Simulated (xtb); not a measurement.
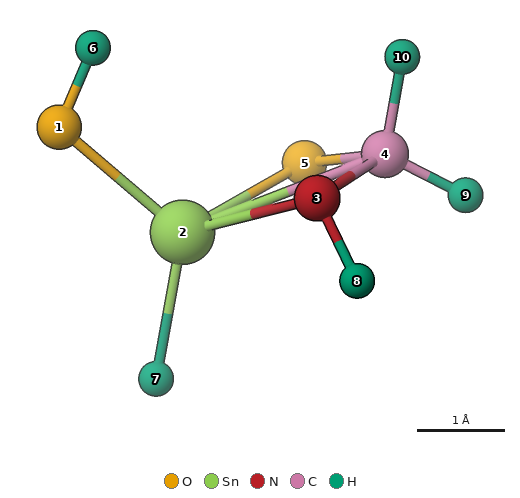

Figure 1. The structure as given in the input (ball-and-stick view, seen on its broad side; atoms are numbered from 1 in the order of the input). Sticks mark near contacts.

# Run report: CH₅NO₂Sn, geometry relaxation (part 1 of 4)

- system: CH₅NO₂Sn
- method: GFN2-xTB (xtb 6.7.1)

The geometry: force field.

### Input (coord)
```
$coord
     -3.569881622031      1.662770017058     -2.801141034533  o
     -0.245475423589      0.348465497381     -2.230821690121  sn
     -0.246231314039     -2.010857569214      0.739260859954  n
      1.259313489451     -0.055557948064      2.274663336212  c
      1.446774321013      2.002920719491      0.599610099344  o
     -4.343535497452      2.088903258161     -1.111347933892  h
      1.748752555729     -0.488494203216     -4.766267231531  h
      1.187503896715     -3.402640860001      0.307269467864  h
      2.996160770594     -0.725843804469      3.040191389298  h
     -0.076344935435      0.483391942679      3.954251915779  h
$end
```

Command:
```bash
xtb coord -c 0 --json --ohess --gfn 2 --parallel 1 > run.log 2> xtb.err
```

### The program's output
```
* xtb version 6.7.1
   ID    Z sym.   atoms
    1    8 o      1, 5
    2   50 sn     2
    3    7 n      3
    4    6 c      4
    5    1 h      6-10

           -------------------------------------------------
          |                Calculation Setup                |
           -------------------------------------------------

          program call               : xtb coord -c 0 --json --ohess --gfn 2 --parallel 1
          coordinate file            : coord
          omp threads                :                     1

           -------------------------------------------------
          |                 G F N 2 - x T B                 |
           -------------------------------------------------

      * Hamiltonian:
        H0-scaling (s, p, d)           1.850000    2.230000    2.230000
        zeta-weighting                 0.500000
      * Dispersion:
        s8                             2.700000
        a1                             0.520000
        a2                             5.000000
        s9                             5.000000
      * Repulsion:
        kExp                           1.500000    1.000000
        rExp                           1.000000
      * Coulomb:
        alpha                          2.000000
        third order                    shell-resolved
        anisotropic                    true
        a3                             3.000000
        a5                             4.000000
        cn-shift                       1.200000
        cn-exp                         4.000000
        max-rad                        5.000000

          ...................................................
          :                      SETUP                      :
          :.................................................:
          :  # basis functions                  31          :
          :  # atomic orbitals                  30          :
          :  # shells                           16          :
          :  # electrons                        30          :
          :  max. iterations                   250          :
          :  Hamiltonian                  GFN2-xTB          :
          :  restarted?                      false          :
          :  GBSA solvation                  false          :
          :  PC potential                    false          :
          :  electronic temp.          300.0000000     K    :
          :  accuracy                    1.0000000          :
          :  -> integral cutoff          0.2500000E+02      :
          :  -> integral neglect         0.1000000E-07      :
          :  -> SCF convergence          0.1000000E-05 Eh   :
          :  -> wf. convergence          0.1000000E-03 e    :
          :  Broyden damping             0.4000000          :
          :  net charge                          0          :
          :  unpaired electrons                  0          :
          ...................................................

 iter      E             dE          RMSdq      gap      omega  full diag
   1    -15.7194560 -0.157195E+02  0.138E+01    1.78       0.0  T
   2    -15.2811215  0.438334E+00  0.188E+01    6.87       1.0  T
   3    -17.4792989 -0.219818E+01  0.889E+00    4.87       1.0  T
   4    -17.7731699 -0.293871E+00  0.450E+00    3.54       1.0  T
   5    -17.8412637 -0.680938E-01  0.170E+00    3.05       1.0  T
   6    -17.8386120  0.265172E-02  0.739E-01    3.27       1.0  T
   7    -17.8389621 -0.350099E-03  0.825E-01    2.99       1.0  T
   8    -17.8432013 -0.423919E-02  0.128E-01    3.13       1.0  T
   9    -17.8431724  0.289084E-04  0.101E-01    3.13       1.0  T
  10    -17.8432316 -0.592688E-04  0.316E-02    3.11       1.0  T
  11    -17.8432359 -0.429624E-05  0.110E-02    3.11       2.9  T
  12    -17.8432358  0.143975E-06  0.101E-02    3.10       3.1  T
  13    -17.8432363 -0.479274E-06  0.371E-03    3.11       8.5  T
  14    -17.8432363 -0.651459E-07  0.376E-04    3.11      84.2  T
  15    -17.8432363  0.318709E-08  0.699E-04    3.11      45.3  T

   *** convergence criteria satisfied after 15 iterations ***

         #    Occupation            Energy/Eh            Energy/eV
      -------------------------------------------------------------
         1        2.0000           -0.8562462             -23.2996
       ...           ...                  ...                  ...
         9        2.0000           -0.5215861             -14.1931
        10        2.0000           -0.4889934             -13.3062
        11        2.0000           -0.4875548             -13.2670
        12        2.0000           -0.4612382             -12.5509
        13        2.0000           -0.4522618             -12.3067
        14        2.0000           -0.4237715             -11.5314
        15        2.0000           -0.4014685             -10.9245 (HOMO)
        16                         -0.2873179              -7.8183 (LUMO)
        17                         -0.1812991              -4.9334
        18                         -0.1109666              -3.0196
        19                         -0.0874195              -2.3788
        20                         -0.0805548              -2.1920
       ...                                ...                  ...
        30                          0.6735839              18.3292
      -------------------------------------------------------------
                  HL-Gap            0.1141506 Eh            3.1062 eV
             Fermi-level           -0.3443932 Eh           -9.3714 eV

 SCC (total)                   0 d,  0 h,  0 min,  0.005 sec
 SCC setup                      ...        0 min,  0.000 sec (  1.095%)
 Dispersion                     ...        0 min,  0.000 sec (  0.796%)
 classical contributions        ...        0 min,  0.000 sec (  0.141%)
 integral evaluation            ...        0 min,  0.001 sec ( 12.914%)
 iterations                     ...        0 min,  0.003 sec ( 60.985%)
 molecular gradient             ...        0 min,  0.001 sec ( 22.770%)
 printout                       ...        0 min,  0.000 sec (  1.089%)

         :::::::::::::::::::::::::::::::::::::::::::::::::::::
         ::                     SUMMARY                     ::
         :::::::::::::::::::::::::::::::::::::::::::::::::::::
         :: total energy             -17.769858217733 Eh    ::
         :: gradient norm              0.120625979835 Eh/a0 ::
         :: HOMO-LUMO gap              3.106196478937 eV    ::
         ::.................................................::
         :: SCC energy               -17.843231042937 Eh    ::
         :: -> isotropic ES            0.055672616084 Eh    ::
         :: -> anisotropic ES         -0.005203078368 Eh    ::
         :: -> anisotropic XC          0.003094149058 Eh    ::
         :: -> dispersion             -0.005857065229 Eh    ::
         :: repulsion energy           0.073372825204 Eh    ::
         :: add. restraining           0.000000000000 Eh    ::
         :: total charge               0.000000000000 e     ::
         :::::::::::::::::::::::::::::::::::::::::::::::::::::

      -----------------------------------------------------------
     |                   =====================                   |
     |                        A N C O P T                        |
     |                   =====================                   |
     |               Approximate Normal Coordinate               |
     |                Rational Function Optimizer                |
      -----------------------------------------------------------

          ...................................................
          :                      SETUP                      :
          :.................................................:
          :   optimization level            normal          :
          :   max. optcycles                   200          :
          :   ANC micro-cycles                  20          :
          :   degrees of freedom                24          :
          :.................................................:
          :   RF solver                   davidson          :
          :   write xtbopt.log                true          :
          :   linear?                        false          :
          :   energy convergence         0.5000000E-05 Eh   :
          :   grad. convergence          0.1000000E-02 Eh/α :
          :   maximum RF displ.          1.0000000          :
          :   Hlow (freq-cutoff)         0.1000000E-01      :
          :   Hmax (freq-cutoff)         5.0000000          :
          :   S6 in model hess.         20.0000000          :
          ...................................................

generating ANC from exact Hessian ...
Using Lindh-Hessian (1995)
 Shifting diagonal of input Hessian by    7.8074599699824963E-003
 Lowest  eigenvalues of input Hessian
    0.000000    0.000000    0.000000    0.000000    0.000000    0.000000
    0.010000    0.010584    0.011486    0.012170    0.018440    0.020382
    0.037680    0.050202    0.056622    0.066958    0.081450    0.116677
 Highest eigenvalues
    0.656989    0.851706    0.972671    1.124113    1.134262    1.385753

........................................................................
.............................. CYCLE    1 ..............................
........................................................................

 iter      E             dE          RMSdq      gap      omega  full diag
   1    -17.8432363 -0.178432E+02  0.633E-05    3.11       0.0  T
   2    -17.8432363  0.139018E-10  0.836E-05    3.11     378.4  T
   3    -17.8432363 -0.432401E-10  0.313E-05    3.11    1010.9  T
     SCC iter.                  ...        0 min,  0.001 sec
     gradient                   ...        0 min,  0.001 sec
 * total energy  :   -17.7698582 Eh     change       -0.3424255E-08 Eh
   gradient norm :     0.1206225 Eh/α   predicted     0.0000000E+00 (-100.00%)
   displ. norm   :     0.3776392 α      lambda       -0.2179815E-01
   maximum displ.:     0.1707666 α      in ANC's #2, #1, #4, ...

........................................................................
.............................. CYCLE    2 ..............................
........................................................................

 iter      E             dE          RMSdq      gap      omega  full diag
   1    -17.8692808 -0.178693E+02  0.133E+00    3.12       0.0  T
   2    -17.8695142 -0.233416E-03  0.637E-01    3.14       1.0  T
   3    -17.8694102  0.104024E-03  0.312E-01    3.10       1.0  T
   4    -17.8694151 -0.495810E-05  0.128E-01    3.15       1.0  T
   5    -17.8695387 -0.123614E-03  0.211E-02    3.13       1.5  T
   6    -17.8695390 -0.241153E-06  0.228E-02    3.13       1.4  T
   7    -17.8695392 -0.282298E-06  0.593E-03    3.13       5.3  T
   8    -17.8695393 -0.187971E-07  0.232E-03    3.13      13.6  T
   9    -17.8695393 -0.318001E-08  0.332E-04    3.13      95.3  T
  10    -17.8695393  0.838050E-10  0.173E-04    3.13     183.3  T
     SCC iter.                  ...        0 min,  0.002 sec
     gradient                   ...        0 min,  0.001 sec
 * total energy  :   -17.7848322 Eh     change       -0.1497402E-01 Eh
   gradient norm :     0.0467916 Eh/α   predicted    -0.1245340E-01 ( -16.83%)
   displ. norm   :     0.4257517 α      lambda       -0.8317959E-02
   maximum displ.:     0.2106505 α      in ANC's #2, #4, #3, ...

........................................................................
.............................. CYCLE    3 ..............................
........................................................................

 iter      E             dE          RMSdq      gap      omega  full diag
   1    -17.8851128 -0.178851E+02  0.151E+00    2.82       0.0  T
   2    -17.8852296 -0.116772E-03  0.646E-01    2.90       1.0  T
   3    -17.8841472  0.108234E-02  0.714E-01    2.80       1.0  T
   4    -17.8852058 -0.105858E-02  0.178E-01    2.89       1.0  T
   5    -17.8855338 -0.327968E-03  0.302E-02    2.87       1.0  T
   6    -17.8855343 -0.503594E-06  0.159E-02    2.87       2.0  T
   7    -17.8855344 -0.161758E-06  0.760E-03    2.87       4.2  T
   8    -17.8855345 -0.272007E-07  0.247E-03    2.87      12.8  T
   9    -17.8855345 -0.248257E-08  0.117E-03    2.87      27.1  T
  10    -17.8855345 -0.300616E-08  0.352E-04    2.87      89.8  T
  11    -17.8855345 -0.978346E-10  0.370E-05    2.87     855.2  T
     SCC iter.                  ...        0 min,  0.002 sec
     gradient                   ...        0 min,  0.001 sec
 * total energy  :   -17.7896183 Eh     change       -0.4786084E-02 Eh
   gradient norm :     0.0171438 Eh/α   predicted    -0.4912855E-02 (   2.65%)
   displ. norm   :     0.3790498 α      lambda       -0.2310023E-02
   maximum displ.:     0.2024677 α      in ANC's #4, #1, #3, ...

........................................................................
.............................. CYCLE    4 ..............................
........................................................................
```

Run time: the xtb run behind this (10 atoms in its input) took 0.31 s of wall time on one thread of Arm Neoverse V1. The host was shared, so the time is rough.
